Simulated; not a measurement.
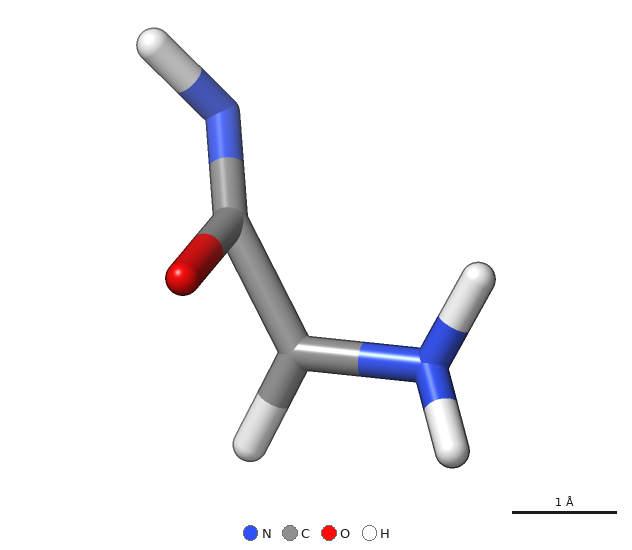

Starting geometry of the run.

Input file:

```yaml
crystal:
  periodic: [false, false, false]
  atoms:
    - {symbol: N, position_ang: [0.790964, 1.902987, 0.023581]}
    - {symbol: C, position_ang: [0.427187, 0.769121, -0.360140]}
    - {symbol: O, position_ang: [-0.166680, 0.151828, -1.364667]}
    - {symbol: C, position_ang: [0.299660, -0.618986, -0.026376]}
    - {symbol: N, position_ang: [-0.627667, -1.095284, 0.844878]}
    - {symbol: H, position_ang: [0.578604, 2.607366, -0.682381]}
    - {symbol: H, position_ang: [1.088410, -1.305712, -0.308421]}
    - {symbol: H, position_ang: [-0.990367, -2.018692, 0.672011]}
    - {symbol: H, position_ang: [-1.311614, -0.438828, 1.184413]}
basis:
  gaussian: {orbitals: def2-SVP}
hamiltonian: {xc: {name: r2SCAN}, dispersion: rvv10}
md: {timestep: 0.5 fs, n_steps: 50, ensemble: nve, temperature: 1000, initial_velocities: maxwell_boltzmann, seed: 720}
```

It was started with:

```sh
dft run in.yaml --threads 2 --pin off --events-out ev --progress --plain --max-ram 4352MiB
```

Result (its end):

```
mean field -7153.25549521 eV, -262.8772907982 hartree, gradient 1.5e-5 eV, S^2 0.000000; 0 other end points of the search recorded, 0 dependent functions left out
the calculation of the forces begins
reference -7153.25550291 eV, -262.8772910814 hartree; 19, 19 occupied and 71, 71 virtual orbitals, 1035 factors
1035 factors; their error is unknown
mean field -7153.25549521 eV, -262.8772907982 hartree, gradient 1.5e-5 eV, S^2 0.000000; 1 other end points of the search recorded, 0 dependent functions left out
the calculation of the forces begins
reference -7153.25550291 eV, -262.8772910814 hartree; 19, 19 occupied and 71, 71 virtual orbitals, 1035 factors
md step    50: t =    25.00 fs  T =   552.4 K  F+E_penalty+E_count = -7153.25549521 eV  E_kin = 0.499791 eV  conserved = -7152.75570431 eV  (53 SCF iters)
Total energy: -7153.25550291 eV, -262.8772910814 hartree
Atom 0 at     0.758035     1.759639     0.112139 Å, force    -0.374872     2.206812     0.510269 eV/Å
Atom 1 at     0.385686     0.722406    -0.479801 Å, force    -0.142718    -1.665559     0.768831 eV/Å
Atom 2 at    -0.183951     0.236796    -1.522579 Å, force    -0.330423    -0.143754    -0.927874 eV/Å
Atom 3 at     0.364886    -0.640065     0.045318 Å, force     1.353253    -0.559141     0.942403 eV/Å
Atom 4 at    -0.596547    -1.001071     0.913853 Å, force    -0.771498     0.095183    -0.335433 eV/Å
Atom 5 at     0.396640     2.634850    -0.314696 Å, force     0.582996    -0.459930    -0.257403 eV/Å
Atom 6 at     1.292812    -1.308509    -0.038218 Å, force    -1.548601     0.570140    -0.397956 eV/Å
Atom 7 at    -0.898049    -1.960732     1.078297 Å, force     0.524467    -0.159468    -0.299511 eV/Å
Atom 8 at    -1.409806    -0.379518     1.029121 Å, force     0.707396     0.115715    -0.003326 eV/Å
Dipole moment:    -0.389082    -0.673053     0.420536 e Å
```

The calculation finished and met its thresholds.

The calculation behind this (9 atoms in its input) took 3.6 min of wall time on 2 threads of Arm Neoverse V1. The host was shared with other jobs. The program was a development build.
